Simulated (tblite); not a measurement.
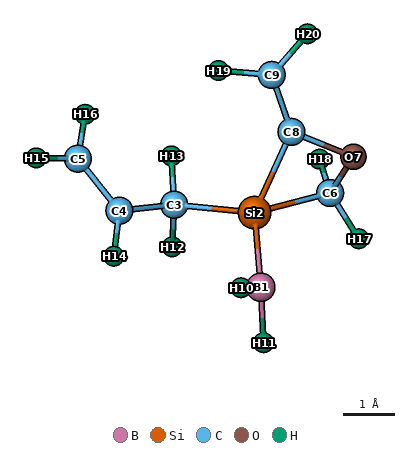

C6H11BOSi, before the relaxation. Style: ball-and-stick. Shown face on.

These are results of GFN2-xTB geometry optimisation, gas phase (tblite), not measurements.

```xyz
20

B    -0.1803   -2.1446    1.1463
Si    0.3334   -0.7983   -0.1078
C    -1.0517    0.0506   -0.9801
C    -2.0297    0.4649    0.0628
C    -2.2845    1.7627    0.1891
C     1.8006   -1.1610   -1.1826
O     2.5881   -0.7086   -0.0898
C     1.7385    0.3036    0.3678
C     1.9311    1.5000    0.8856
H    -0.4859   -1.9478    2.2930
H    -0.6557   -3.1585    0.7026
H    -1.4992   -0.6918   -1.6674
H    -0.6820    0.9247   -1.5488
H    -2.5130   -0.2737    0.7304
H    -2.9808    2.1705    0.9251
H    -1.7825    2.4663   -0.4811
H     1.8810   -2.2331   -1.3898
H     1.8835   -0.4879   -2.0555
H     1.0405    2.0669    1.1448
H     2.9433    1.9057    1.0524
```

### What does the optimiser find from here?

After 130 geometry steps the energy has fallen by 0.997 eV. The largest move after the best rigid fit is that of O7, 0.77 Å. By element the largest moves are O 0.77 Å, H 0.76 Å, C 0.25 Å, B 0.14 Å, Si 0.08 Å. Some distances before and after: Si2–C6 1.855 → 1.950 Å, Si2–C3 1.844 → 1.932 Å, Si2–C8 1.848 → 1.919 Å, B1–Si2 1.910 → 1.946 Å. Bond angles that change, for instance: O7–C8–C9 134.2° → 124.9°, Si2–C8–O7 86.9° → 95.7°, H17–C6–H18 116.2° → 108.2°. Among other motions, torsion angles change about O7–C8 by about 35°, C6–O7 by about 35°, Si2–C8 by about 30°.

Final geometry:

```xyz
20

B    -0.2626   -2.1359    1.2643
Si    0.2671   -0.8499   -0.0963
C    -1.1507    0.0324   -1.0683
C    -2.1606    0.5674   -0.1185
C    -2.2626    1.8383    0.2280
C     1.7813   -1.1920   -1.2770
O     2.5776   -0.1746   -0.6494
C     1.7106    0.3580    0.2755
C     1.9878    1.3761    1.0772
H    -0.7921   -1.7686    2.2393
H    -0.0663   -3.2834    1.1637
H    -1.6197   -0.6880   -1.7400
H    -0.7373    0.8407   -1.6710
H    -2.8213   -0.1702    0.3199
H    -2.9988    2.1821    0.9341
H    -1.6106    2.5880   -0.1884
H     2.2868   -2.1555   -1.1811
H     1.6758   -0.9674   -2.3407
H     1.2542    1.7270    1.7790
H     2.9360    1.8860    1.0467
```

The end point in the same view:

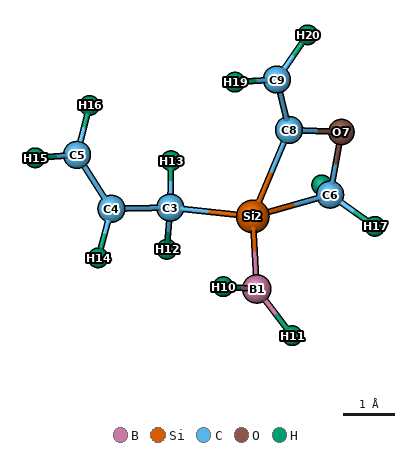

The GFN2-xTB geometry optimisation behind this (20 atoms in its input) took 1.2 s (wall time) on one thread of Arm Neoverse V1, with a peak memory of 0.18 GiB. The host was shared with other jobs.
